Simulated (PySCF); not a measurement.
# Run report: GePH$_{4}$Cl, geometry relaxation (part 1 of 3)

System: GePH$_{4}$Cl, SMILES [PH2][GeH2][Cl].
Method: HF/6-31G, RHF (PySCF 2.14.0).

The geometry comes from this level: GFN2-xTB symmetrised. Figures and captions count atoms from 1; the log counts them from 0 in places.

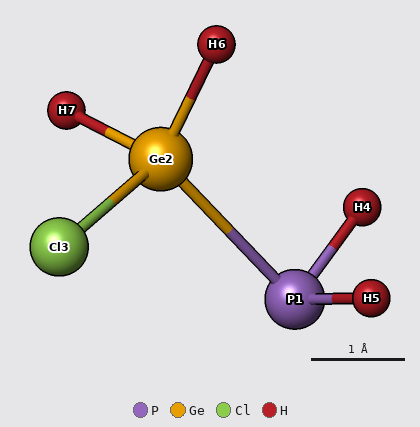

The structure as given in the input (ball-and-stick view, seen at a tilt; atoms are numbered from 1 in the order of the input). Sticks mark near contacts.

Input file (calc.py):
```python
import numpy
from pyscf import gto, symm
from pyscf.hessian import thermo
from pyscf.geomopt.geometric_solver import kernel as optimise

molecule = gto.M(
    atom='mol.xyz',
    verbose=3,
    max_memory=1860,
    spin=0,
    basis='6-31g',
)

calc0 = molecule.RHF()
calc0.conv_tol = 1e-10
converged, mol_eq = optimise(calc0, maxsteps=60, convergence_set='GAU_TIGHT')
print('converged:', converged)
print(mol_eq.tostring())

calc0.reset(mol_eq)
molecule = mol_eq
calc0.kernel()
if not calc0.converged:
    calc0 = calc0.newton().run(calc0.mo_coeff, calc0.mo_occ)
energy = calc0.e_tot
print('Final energy', energy)
hess = calc0.Hessian().kernel()
modes = thermo.harmonic_analysis(molecule, hess)
print('frequencies (1/cm)', numpy.round(modes['freq_wavenumber'], 1))
symm.geom.TOLERANCE = 1e-3  # for the symmetry number
th = thermo.thermo(calc0, modes['freq_au'], 298.15, 101325)
thermo.dump_thermo(molecule, th)
```

File mol.xyz:
```
7
ClGeH4P
P     -1.438363    -0.159486    -1.402116
Ge     0.037427    -0.480496     0.345384
Cl     1.294357     1.203274     0.512034
H     -2.253473    -1.206236    -0.988616
H     -2.171803     0.777934    -0.681866
H     -0.553873    -0.692856     1.736074
H      0.955137    -1.673206     0.119904
```

Run as:
```bash
OMP_NUM_THREADS=1 python calc.py
```

Log:
```
#|     Arguments passed to driver run_optimizer():      |#
convergence_set           GAU_TIGHT
customengine              <pyscf.geomopt.geometric_solver.PySCFEngine object>
maxiter                   60
----------------------------------------------------------
Custom engine selected.
Bonds will be generated from interatomic distances less than 1.20 times sum of covalent radii
21 internal coordinates being used (instead of 21 Cartesians)
Internal coordinate system (atoms numbered from 1):
Distance 1-2
Distance 1-4
Distance 1-5
Distance 2-3
Distance 2-6
Distance 2-7
Angle 2-1-4
Angle 2-1-5
Angle 4-1-5
Angle 1-2-3
Angle 1-2-6
Angle 1-2-7
Angle 3-2-6
Angle 3-2-7
Angle 6-2-7
Dihedral 4-1-2-3
Dihedral 4-1-2-6
Dihedral 4-1-2-7
Dihedral 5-1-2-3
Dihedral 5-1-2-6
Dihedral 5-1-2-7
Translation-X 1-7
Translation-Y 1-7
Translation-Z 1-7
Rotation-A 1-7
Rotation-B 1-7
Rotation-C 1-7
<class 'geometric.internal.Distance'> : 6
<class 'geometric.internal.Angle'> : 9
<class 'geometric.internal.Dihedral'> : 6
<class 'geometric.internal.TranslationX'> : 1
<class 'geometric.internal.TranslationY'> : 1
<class 'geometric.internal.TranslationZ'> : 1
<class 'geometric.internal.RotationA'> : 1
<class 'geometric.internal.RotationB'> : 1
<class 'geometric.internal.RotationC'> : 1
> ===== Optimization Info: ====
> Job type: Energy minimization
> Maximum number of optimization cycles: 60
> Initial / maximum trust radius (Angstrom): 0.100 / 0.300
> Convergence Criteria:
> Will converge when all 5 criteria are reached:
>  |Delta-E| < 1.00e-06
>  RMS-Grad  < 1.00e-05
>  Max-Grad  < 1.50e-05
>  RMS-Disp  < 4.00e-05
>  Max-Disp  < 6.00e-05
> === End Optimization Info ===

Geometry optimization cycle 1
Cartesian coordinates (Angstrom)
 Atom        New coordinates             dX        dY        dZ
   P  -1.438363  -0.159486  -1.402116    0.000000  0.000000  0.000000
  Ge   0.037427  -0.480496   0.345384    0.000000  0.000000 -0.000000
  Cl   1.294357   1.203274   0.512034    0.000000  0.000000  0.000000
   H  -2.253473  -1.206236  -0.988616    0.000000  0.000000  0.000000
   H  -2.171803   0.777934  -0.681866    0.000000  0.000000  0.000000
   H  -0.553873  -0.692856   1.736074    0.000000  0.000000  0.000000
   H   0.955137  -1.673206   0.119904    0.000000  0.000000 -0.000000

WARN: Mole.unit (angstrom) is changed to Bohr

converged SCF energy = -2877.50643210035
--------------- RHF_Scanner gradients ---------------
         x                y                z
0 P    -0.0051384291    -0.0031639428     0.0097717905
1 Ge     0.0081541508     0.0454634981    -0.0108003200
2 Cl    -0.0300133939    -0.0426119126    -0.0032279462
3 H     0.0116741447     0.0165664934     0.0014224494
4 H     0.0103393162    -0.0161080240    -0.0018022751
5 H     0.0063209084    -0.0026484827    -0.0002489959
6 H    -0.0013366971     0.0025023707     0.0048852974
----------------------------------------------
cycle 1: E = -2877.5064321  dE = -2877.51  norm(grad) = 0.0772676
Step    0 : Gradient = 2.920e-02/5.222e-02 (rms/max) Energy = -2877.5064321003
Hessian Eigenvalues: 2.30000e-02 5.00000e-02 5.00000e-02 ... 2.27151e-01 2.28184e-01 2.46865e-01

Geometry optimization cycle 2
Cartesian coordinates (Angstrom)
 Atom        New coordinates             dX        dY        dZ
   P  -1.464468  -0.170513  -1.365710   -0.026105 -0.011027  0.036406
  Ge   0.097014  -0.512041   0.393944    0.059587 -0.031545  0.048560
  Cl   1.395539   1.281768   0.545487    0.101182  0.078494  0.033453
   H  -2.344127  -1.259958  -1.058885   -0.090654 -0.053722 -0.070269
   H  -2.265868   0.845164  -0.753372   -0.094065  0.067230 -0.071506
   H  -0.550189  -0.698951   1.771856    0.003684 -0.006095  0.035782
   H   1.001508  -1.716542   0.107478    0.046371 -0.043336 -0.012426
converged SCF energy = -2877.51736195069
--------------- RHF_Scanner gradients ---------------
         x                y                z
0 P     0.0023996756    -0.0012397157    -0.0005214169
1 Ge     0.0069176656     0.0124851067    -0.0032053033
2 Cl    -0.0040154388    -0.0061539050     0.0002097962
3 H    -0.0025734310    -0.0015150144    -0.0000902826
4 H    -0.0025834522     0.0020206528     0.0008315935
5 H    -0.0004947390    -0.0025135828     0.0004915919
6 H     0.0003497198    -0.0030835416     0.0022840211
----------------------------------------------
cycle 2: E = -2877.51736195  dE = -0.0109299  norm(grad) = 0.0178224
Step    1 : Displace = 9.753e-02/1.359e-01 (rms/max) Trust = 1.000e-01 (=) Grad = 6.736e-03/1.463e-02 (rms/max) E (change) = -2877.5173619507 (-1.093e-02) Quality = 0.981
Hessian Eigenvalues: 2.30001e-02 5.00000e-02 5.00000e-02 ... 2.24988e-01 2.27865e-01 2.44009e-01

Geometry optimization cycle 3
Cartesian coordinates (Angstrom)
 Atom        New coordinates             dX        dY        dZ
   P  -1.459018  -0.170758  -1.364684    0.005450 -0.000245  0.001026
  Ge   0.081478  -0.530571   0.405865   -0.015537 -0.018530  0.011920
  Cl   1.385567   1.286942   0.534842   -0.009971  0.005174 -0.010646
   H  -2.329805  -1.261470  -1.058264    0.014322 -0.001512  0.000621
   H  -2.245701   0.845436  -0.748119    0.020167  0.000271  0.005253
   H  -0.557432  -0.690138   1.787783   -0.007244  0.008813  0.015927
   H   0.994320  -1.710513   0.083376   -0.007188  0.006029 -0.024102
converged SCF energy = -2877.51799235983
--------------- RHF_Scanner gradients ---------------
         x                y                z
0 P    -0.0003754735    -0.0002903877    -0.0005222064
1 Ge     0.0028871631     0.0037660941    -0.0006345615
2 Cl    -0.0011755125    -0.0018830861    -0.0000541227
3 H    -0.0000566034    -0.0007172031     0.0001553212
4 H    -0.0002311203     0.0007568735     0.0002391126
5 H    -0.0005500717    -0.0010684670     0.0001835859
6 H    -0.0004983816    -0.0005638237     0.0006328709
----------------------------------------------
cycle 3: E = -2877.51799236  dE = -0.000630409  norm(grad) = 0.00565866
Step    2 : Displace = 1.961e-02/2.690e-02 (rms/max) Trust = 1.414e-01 (+) Grad = 2.139e-03/4.788e-03 (rms/max) E (change) = -2877.5179923598 (-6.304e-04) Quality = 1.268
Hessian Eigenvalues: 2.29996e-02 5.00000e-02 5.00000e-02 ... 2.23229e-01 2.27780e-01 2.44243e-01

Geometry optimization cycle 4
Cartesian coordinates (Angstrom)
 Atom        New coordinates             dX        dY        dZ
   P  -1.454783  -0.171903  -1.362556    0.004235 -0.001145  0.002127
  Ge   0.075126  -0.542997   0.412534   -0.006352 -0.012426  0.006670
  Cl   1.378411   1.288309   0.530900   -0.007157  0.001367 -0.003942
   H  -2.336112  -1.255208  -1.068221   -0.006307  0.006262 -0.009956
   H  -2.240848   0.842420  -0.747688    0.004853 -0.003015  0.000431
   H  -0.552207  -0.682433   1.799171    0.005225  0.007705  0.011388
   H   0.999823  -1.709259   0.076658    0.005503  0.001253 -0.006718
converged SCF energy = -2877.51808706037
--------------- RHF_Scanner gradients ---------------
         x                y                z
0 P    -0.0004274193     0.0000853441    -0.0001212276
1 Ge     0.0003829316     0.0002308775     0.0003904537
2 Cl     0.0000000993    -0.0001568177     0.0000150391
3 H     0.0001952541     0.0000991642     0.0001430289
4 H     0.0000822346    -0.0002058096    -0.0001138863
5 H    -0.0001792441    -0.0000325108    -0.0001994709
6 H    -0.0000538562    -0.0000202477    -0.0001139369
----------------------------------------------
cycle 4: E = -2877.51808706  dE = -9.47005e-05  norm(grad) = 0.00089535
Step    3 : Displace = 1.093e-02/1.543e-02 (rms/max) Trust = 2.000e-01 (+) Grad = 3.384e-04/5.936e-04 (rms/max) E (change) = -2877.5180870604 (-9.470e-05) Quality = 1.097
Hessian Eigenvalues: 2.29954e-02 4.95281e-02 5.00000e-02 ... 2.27033e-01 2.27782e-01 2.47256e-01

Geometry optimization cycle 5
Cartesian coordinates (Angstrom)
 Atom        New coordinates             dX        dY        dZ
   P  -1.453919  -0.172340  -1.362017    0.000864 -0.000437  0.000539
  Ge   0.073949  -0.545420   0.413378   -0.001177 -0.002423  0.000843
  Cl   1.374955   1.289108   0.528716   -0.003455  0.000799 -0.002184
   H  -2.339327  -1.254179  -1.073202   -0.003215  0.001029 -0.004981
   H  -2.238689   0.843206  -0.746532    0.002159  0.000786  0.001156
   H  -0.548819  -0.681965   1.802610    0.003388  0.000468  0.003440
   H   1.001259  -1.709482   0.077845    0.001436 -0.000223  0.001187
converged SCF energy = -2877.51809223468
--------------- RHF_Scanner gradients ---------------
         x                y                z
0 P    -0.0000966262     0.0000084069    -0.0001037969
1 Ge     0.0000600623    -0.0000907782     0.0001319520
2 Cl     0.0000888042    -0.0000016491     0.0000459334
3 H     0.0000397204    -0.0000023558     0.0000622087
4 H     0.0000082452    -0.0000537370    -0.0000013372
5 H    -0.0000850870     0.0000679286    -0.0000348142
6 H    -0.0000151189     0.0000721846    -0.0001001457
----------------------------------------------
cycle 5: E = -2877.51809223  dE = -5.17431e-06  norm(grad) = 0.000310458
Step    4 : Displace = 3.711e-03/5.991e-03 (rms/max) Trust = 2.828e-01 (+) Grad = 1.173e-04/1.711e-04 (rms/max) E (change) = -2877.5180922347 (-5.174e-06) Quality = 1.308
Hessian Eigenvalues: 2.28311e-02 4.92601e-02 5.00000e-02 ... 2.18640e-01 2.27859e-01 2.53491e-01

Geometry optimization cycle 6
Cartesian coordinates (Angstrom)
 Atom        New coordinates             dX        dY        dZ
   P  -1.453352  -0.172342  -1.361514    0.000567 -0.000003  0.000504
  Ge   0.073613  -0.546701   0.413747   -0.000336 -0.001281  0.000369
  Cl   1.371804   1.290153   0.526638   -0.003152  0.001046 -0.002078
   H  -2.341173  -1.253058  -1.075828   -0.001846  0.001122 -0.002626
   H  -2.237226   0.844164  -0.746148    0.001463  0.000957  0.000384
   H  -0.546445  -0.682947   1.804233    0.002374 -0.000982  0.001622
   H   1.002188  -1.710341   0.079670    0.000930 -0.000859  0.001825
converged SCF energy = -2877.51809360779
--------------- RHF_Scanner gradients ---------------
         x                y                z
0 P     0.0000350008    -0.0000087989    -0.0000229859
1 Ge    -0.0000620850    -0.0000766122    -0.0000073342
2 Cl     0.0000492315     0.0000154577     0.0000347571
3 H    -0.0000115535    -0.0000220115     0.0000069800
4 H    -0.0000307044     0.0000105077     0.0000195537
5 H     0.0000005631     0.0000592045    -0.0000006991
6 H     0.0000195475     0.0000222527    -0.0000302717
----------------------------------------------
cycle 6: E = -2877.51809361  dE = -1.37311e-06  norm(grad) = 0.000151265
Step    5 : Displace = 2.584e-03/3.931e-03 (rms/max) Trust = 3.000e-01 (+) Grad = 5.717e-05/9.888e-05 (rms/max) E (change) = -2877.5180936078 (-1.373e-06) Quality = 1.208
Hessian Eigenvalues: 2.18629e-02 4.99999e-02 5.00000e-02 ... 2.12676e-01 2.27913e-01 2.56047e-01

Geometry optimization cycle 7
Cartesian coordinates (Angstrom)
 Atom        New coordinates             dX        dY        dZ
   P  -1.453128  -0.172371  -1.361363    0.000224 -0.000028  0.000151
  Ge   0.073662  -0.546967   0.413886    0.000049 -0.000266  0.000139
  Cl   1.370505   1.290758   0.525695   -0.001298  0.000605 -0.000943
   H  -2.341656  -1.252566  -1.076167   -0.000483  0.000492 -0.000339
   H  -2.236411   0.844626  -0.746173    0.000815  0.000462 -0.000025
   H  -0.545940  -0.683889   1.804563    0.000505 -0.000943  0.000330
   H   1.002376  -1.710663   0.080357    0.000188 -0.000322  0.000687
converged SCF energy = -2877.51809381498
--------------- RHF_Scanner gradients ---------------
         x                y                z
0 P     0.0000249237     0.0000038649     0.0000084896
1 Ge    -0.0000308354    -0.0000207694    -0.0000341625
2 Cl     0.0000149577     0.0000051757     0.0000107897
3 H    -0.0000040556    -0.0000140627    -0.0000088694
4 H    -0.0000155078     0.0000033248     0.0000103488
5 H     0.0000086951     0.0000213440     0.0000116771
6 H     0.0000018222     0.0000011226     0.0000017267
----------------------------------------------
cycle 7: E = -2877.51809381  dE = -2.07182e-07  norm(grad) = 7.03634e-05
Step    6 : Displace = 9.590e-04/1.718e-03 (rms/max) Trust = 3.000e-01 (=) Grad = 2.659e-05/5.049e-05 (rms/max) E (change) = -2877.5180938150 (-2.072e-07) Quality = 1.255
Hessian Eigenvalues: 1.69069e-02 4.99999e-02 5.00000e-02 ... 2.09753e-01 2.27752e-01 2.47428e-01

Geometry optimization cycle 8
Cartesian coordinates (Angstrom)
 Atom        New coordinates             dX        dY        dZ
   P  -1.453052  -0.172513  -1.361351    0.000075 -0.000142  0.000012
  Ge   0.073742  -0.547073   0.413947    0.000080 -0.000107  0.000061
  Cl   1.369895   1.291068   0.525416   -0.000611  0.000309 -0.000279
   H  -2.341931  -1.252290  -1.075822   -0.000275  0.000276  0.000345
   H  -2.235890   0.844937  -0.746430    0.000521  0.000311 -0.000257
   H  -0.545935  -0.684493   1.804535    0.000005 -0.000603 -0.000028
   H   1.002580  -1.710707   0.080505    0.000204 -0.000044  0.000148
converged SCF energy = -2877.51809386841
--------------- RHF_Scanner gradients ---------------
         x                y                z
0 P     0.0000048994     0.0000154878     0.0000128062
1 Ge    -0.0000044359     0.0000043412    -0.0000139563
2 Cl    -0.0000006845    -0.0000015547    -0.0000036087
3 H     0.0000062810    -0.0000064290    -0.0000096474
4 H    -0.0000063332    -0.0000062752     0.0000020283
5 H     0.0000060239     0.0000038364     0.0000041260
6 H    -0.0000057507    -0.0000094065     0.0000082519
----------------------------------------------
cycle 8: E = -2877.51809387  dE = -5.34374e-08  norm(grad) = 3.45285e-05
Step    7 : Displace = 4.970e-04/7.421e-04 (rms/max) Trust = 3.000e-01 (=) Grad = 1.305e-05/2.069e-05 (rms/max) E (change) = -2877.5180938684 (-5.344e-08) Quality = 1.429
Hessian Eigenvalues: 6.91365e-03 4.99999e-02 5.00000e-02 ... 2.15805e-01 2.27925e-01 2.62048e-01

Geometry optimization cycle 9
Cartesian coordinates (Angstrom)
 Atom        New coordinates             dX        dY        dZ
   P  -1.453005  -0.172878  -1.361404    0.000047 -0.000365 -0.000053
  Ge   0.073835  -0.547244   0.413973    0.000093 -0.000171  0.000027
  Cl   1.369158   1.291421   0.525338   -0.000737  0.000353 -0.000078
   H  -2.342487  -1.251926  -1.075094   -0.000556  0.000364  0.000728
   H  -2.235091   0.845393  -0.746948    0.000799  0.000457 -0.000518
   H  -0.546006  -0.685236   1.804428   -0.000072 -0.000743 -0.000107
   H   1.003005  -1.710602   0.080506    0.000425  0.000105  0.000001
converged SCF energy = -2877.51809392309
--------------- RHF_Scanner gradients ---------------
         x                y                z
0 P    -0.0000116119     0.0000241783     0.0000094855
1 Ge     0.0000210625     0.0000193906     0.0000093244
2 Cl    -0.0000114805    -0.0000069224    -0.0000148904
3 H     0.0000128845    -0.0000006693    -0.0000081947
4 H     0.0000007703    -0.0000140125    -0.0000031919
5 H     0.0000004120    -0.0000083071    -0.0000022576
6 H    -0.0000120369    -0.0000136576     0.0000097247
----------------------------------------------
cycle 9: E = -2877.51809392  dE = -5.46734e-08  norm(grad) = 5.5303e-05
Step    8 : Displace = 7.267e-04/1.057e-03 (rms/max) Trust = 3.000e-01 (=) Grad = 2.090e-05/3.011e-05 (rms/max) E (change) = -2877.5180939231 (-5.467e-08) Quality = 1.591
Hessian Eigenvalues: 2.15284e-03 5.00000e-02 5.00000e-02 ... 2.25543e-01 2.29634e-01 3.20646e-01

Geometry optimization cycle 10
Cartesian coordinates (Angstrom)
 Atom        New coordinates             dX        dY        dZ
   P  -1.452969  -0.173913  -1.361586    0.000037 -0.001035 -0.000182
  Ge   0.073996  -0.547693   0.413940    0.000161 -0.000449 -0.000033
  Cl   1.367526   1.292153   0.525525   -0.001632  0.000732  0.000186
   H  -2.344016  -1.251095  -1.073221   -0.001529  0.000831  0.001874
   H  -2.233161   0.846502  -0.748339    0.001930  0.001108 -0.001391
   H  -0.546133  -0.686824   1.804146   -0.000127 -0.001588 -0.000282
   H   1.004165  -1.710202   0.080333    0.001161  0.000400 -0.000173
converged SCF energy = -2877.51809402897
--------------- RHF_Scanner gradients ---------------
         x                y                z
0 P    -0.0000300378     0.0000321334    -0.0000000853
1 Ge     0.0000515430     0.0000331835     0.0000421899
2 Cl    -0.0000234925    -0.0000136451    -0.0000272447
3 H     0.0000182380     0.0000060691    -0.0000044461
4 H     0.0000084178    -0.0000211664    -0.0000078025
5 H    -0.0000077421    -0.0000205813    -0.0000112771
6 H    -0.0000169263    -0.0000159931     0.0000086659
----------------------------------------------
cycle 10: E = -2877.51809403  dE = -1.0588e-07  norm(grad) = 0.000105594
Step    9 : Displace = 1.779e-03/2.626e-03 (rms/max) Trust = 3.000e-01 (=) Grad = 3.991e-05/7.442e-05 (rms/max) E (change) = -2877.5180940290 (-1.059e-07) Quality = 1.503
Hessian Eigenvalues: 1.03626e-03 5.00000e-02 5.00000e-02 ... 2.26381e-01 2.30812e-01 3.37946e-01

Geometry optimization cycle 11
Cartesian coordinates (Angstrom)
 Atom        New coordinates             dX        dY        dZ
   P  -1.452996  -0.175520  -1.361882   -0.000028 -0.001607 -0.000296
  Ge   0.074149  -0.548351   0.413786    0.000153 -0.000658 -0.000154
  Cl   1.365370   1.293074   0.526163   -0.002156  0.000921  0.000638
   H  -2.346349  -1.249972  -1.070495   -0.002333  0.001123  0.002726
   H  -2.230450   0.848067  -0.750452    0.002711  0.001566 -0.002113
   H  -0.546213  -0.688864   1.803750   -0.000079 -0.002040 -0.000396
   H   1.005898  -1.709506   0.079928    0.001732  0.000696 -0.000405
converged SCF energy = -2877.51809414987
--------------- RHF_Scanner gradients ---------------
         x                y                z
0 P    -0.0000342127     0.0000290425    -0.0000096154
1 Ge     0.0000603006     0.0000318482     0.0000555924
2 Cl    -0.0000256279    -0.0000154094    -0.0000286437
3 H     0.0000159381     0.0000087617    -0.0000002466
4 H     0.0000109446    -0.0000199706    -0.0000074325
5 H    -0.0000123505    -0.0000224161    -0.0000147628
6 H    -0.0000149921    -0.0000118564     0.0000051086
```

Time and hardware: the PySCF run behind this (7 atoms in its input) took 3 min (wall time) on one thread of Arm Neoverse V1. The host was shared with other jobs.
